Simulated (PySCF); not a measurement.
# Geometry relaxation of BN3H6

System: BN3H6, SMILES NB(N)N.
Method: PBE0-D3(BJ)/def2-SVP geometry optimisation, gas phase (PySCF 2.14.0).

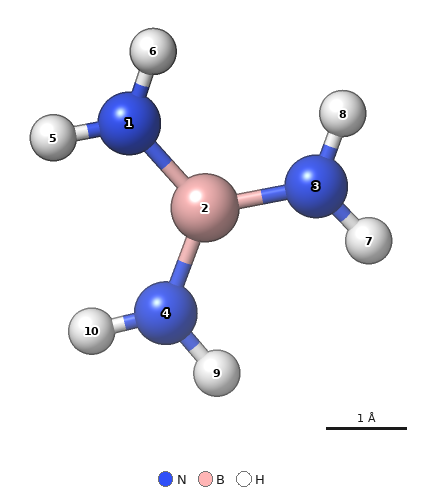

The starting structure (ball-and-stick view, seen at a tilt; atoms are numbered from 1 in the order of the input).

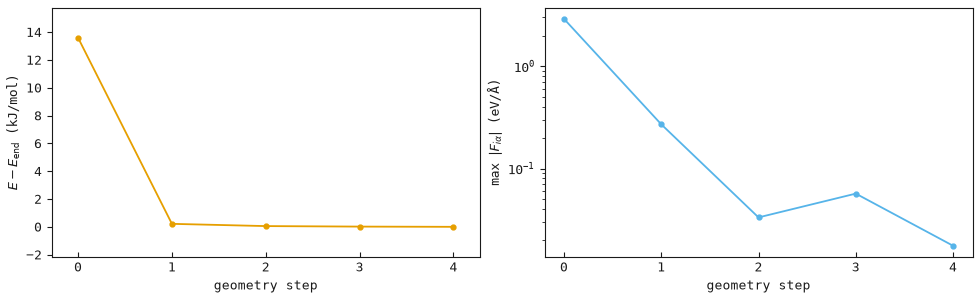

Progress of the relaxation, step by step (steps are counted from 0).

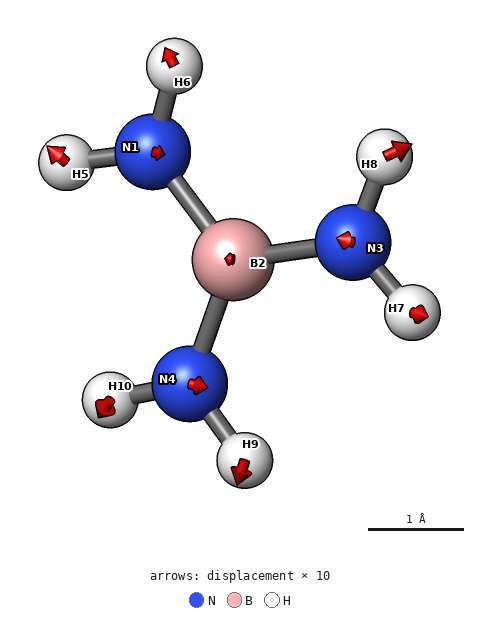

The starting structure with the displacements as red arrows, magnified 10 times (ball-and-stick view, seen at a tilt). The two geometries are laid on each other by the best rigid fit. H8 moves most after the best rigid fit: 0.033 Å. Largest moves by element: H 0.033 Å, N 0.022 Å, B 0.011 Å. Among the contacts that change: N4–H10 0.964 → 1.008 Å, N1–H5 0.982 → 1.009 Å, N1–H6 0.991 → 1.008 Å, N1–B2 1.448 → 1.431 Å. Among the angles that change: B2–N4–H9 119.8° → 123.4°, H9–N4–H10 116.2° → 113.4°. Over 4 geometry steps the energy falls by 13.6 kJ/mol. Largest force component: 2.9 eV/Å at the start, 0.018 eV/Å at the end. (Atoms are counted from 1 in the order of the input.)

The input that produced these results follows, with the program's output.

Input:
```
{"job": {"xc": "PBE0", "basis": "def2-SVP", "d3": "d3bj", "grid": 2, "kind": "geom", "shake": 0.01}, "charge": 0, "multiplicity": 1}
N      0.879741    -0.736550     0.877906
B     -0.006645    -0.004220    -0.001954
N     -1.425367    -0.072916     0.167266
N      0.577842     0.784381    -1.050476
H      1.854321    -0.627194     0.835634
H      0.523044    -1.203273     1.675518
H     -2.046465     0.345705    -0.460756
H     -1.824193    -0.653464     0.856102
H     -0.017203     1.288794    -1.690228
H      1.526478     0.853154    -1.207538
```

The first line tells a small driver script what to run in PySCF; the rest is the geometry in Å.

Launched with:
```bash
OMP_NUM_THREADS=1 python <driver script> task.json out
```

Log:
```
step   0  E = -192.47021426  max force = 0.056592
step   1  E = -192.47531025  max force = 0.005268
step   2  E = -192.47537179  max force = 0.000647
step   3  E = -192.47538589  max force = 0.001107
step   4  E = -192.47539220  max force = 0.000342
optimisation converged
```

Trajectory as extended XYZ (Å, eV, eV/Å), 5 frames, from step=0 to step=4:
```
10
Properties=species:S:1:pos:R:3:forces:R:3 step=0 energy=-5237.38130
N     0.8797   -0.7366    0.8779   -1.7773   0.6004  -1.0934
B    -0.0066   -0.0042   -0.0019    0.7458  -0.1447   0.1140
N    -1.4254   -0.0729    0.1673    1.9294   0.0211   0.2112
N     0.5778    0.7844   -1.0505   -2.9101  -0.3483   0.6543
H     1.8543   -0.6272    0.8356    1.3506   0.0759   0.0977
H     0.5230   -1.2033    1.6755   -0.0882  -0.4693   0.7891
H    -2.0465    0.3457   -0.4608   -1.1378   0.6154  -0.9367
H    -1.8242   -0.6535    0.8561   -0.6608  -0.6432   0.7354
H    -0.0172    1.2888   -1.6902    0.2251   0.0671  -0.1043
H     1.5265    0.8531   -1.2075    2.3235   0.2257  -0.4672
10
Properties=species:S:1:pos:R:3:forces:R:3 step=1 energy=-5237.51997
N     0.8646   -0.7339    0.8862    0.2709  -0.1389   0.1702
B     0.0097   -0.0022    0.0126   -0.2180   0.0506  -0.0414
N    -1.4058   -0.0604    0.1946   -0.1777  -0.0191   0.0516
N     0.5533    0.7870   -1.0432    0.1048   0.0467  -0.0608
H     1.8693   -0.6307    0.8789   -0.0590   0.0082  -0.0197
H     0.5310   -1.2114    1.7113   -0.0264   0.0461  -0.0673
H    -2.0637    0.3580   -0.4454    0.0394   0.0034  -0.0102
H    -1.8497   -0.6581    0.8761    0.0473   0.0103  -0.0221
H    -0.0083    1.3014   -1.7029   -0.0465  -0.0035   0.0055
H     1.5417    0.8644   -1.2197    0.0651  -0.0037  -0.0060
10
Properties=species:S:1:pos:R:3:forces:R:3 step=2 energy=-5237.52164
N     0.8717   -0.7357    0.8873    0.0015  -0.0313   0.0211
B     0.0050   -0.0033    0.0167   -0.0005   0.0061  -0.0128
N    -1.4134   -0.0578    0.1950    0.0333   0.0039   0.0255
N     0.5562    0.7853   -1.0396   -0.0195   0.0058   0.0035
H     1.8747   -0.6277    0.8739   -0.0153   0.0143  -0.0120
H     0.5401   -1.2114    1.7124   -0.0179   0.0045   0.0018
H    -2.0596    0.3637   -0.4543   -0.0046  -0.0083   0.0016
H    -1.8616   -0.6571    0.8710    0.0135  -0.0045  -0.0084
H    -0.0162    1.2958   -1.6936    0.0225   0.0137  -0.0211
H     1.5451    0.8621   -1.2202   -0.0130  -0.0042   0.0007
10
Properties=species:S:1:pos:R:3:forces:R:3 step=3 energy=-5237.52203
N     0.8671   -0.7370    0.8867    0.0094   0.0181  -0.0569
B     0.0048   -0.0008    0.0135   -0.0140  -0.0218   0.0206
N    -1.4122   -0.0591    0.1988    0.0237   0.0438  -0.0220
N     0.5577    0.7882   -1.0429   -0.0141  -0.0123   0.0281
H     1.8693   -0.6264    0.8738    0.0115  -0.0027   0.0147
H     0.5313   -1.2096    1.7117   -0.0067   0.0046   0.0087
H    -2.0642    0.3591   -0.4467   -0.0096  -0.0067  -0.0015
H    -1.8527   -0.6632    0.8752    0.0037  -0.0118   0.0004
H    -0.0065    1.3030   -1.7010    0.0020  -0.0053   0.0038
H     1.5476    0.8597   -1.2204   -0.0060  -0.0059   0.0042
10
Properties=species:S:1:pos:R:3:forces:R:3 step=4 energy=-5237.52220
N     0.8681   -0.7368    0.8849   -0.0056  -0.0109  -0.0176
B     0.0040   -0.0010    0.0139   -0.0036   0.0077  -0.0157
N    -1.4126   -0.0573    0.1982   -0.0056   0.0137   0.0170
N     0.5567    0.7878   -1.0415    0.0116   0.0083  -0.0006
H     1.8705   -0.6267    0.8741    0.0022   0.0055   0.0041
H     0.5313   -1.2077    1.7106   -0.0015   0.0023   0.0086
H    -2.0675    0.3591   -0.4457    0.0093  -0.0029  -0.0079
H    -1.8512   -0.6641    0.8734   -0.0028  -0.0117   0.0033
H    -0.0042    1.3041   -1.7012   -0.0085  -0.0086   0.0077
H     1.5468    0.8566   -1.2180    0.0047  -0.0033   0.0010
```

Key numbers:

```json
{"quantity": "outcome", "value": "converged"}
{"quantity": "total energy", "value": "−192.475392 hartree"}
{"quantity": "dipole moment", "value": "0.06 D"}
{"quantity": "hardware", "value": "1 CPU thread, shared host"}
{"quantity": "wall time", "value": "29 s"}
{"quantity": "peak memory", "value": "0.45 GiB"}
```

Hardware used: one thread of Arm Neoverse N1. The machine was shared with other jobs.
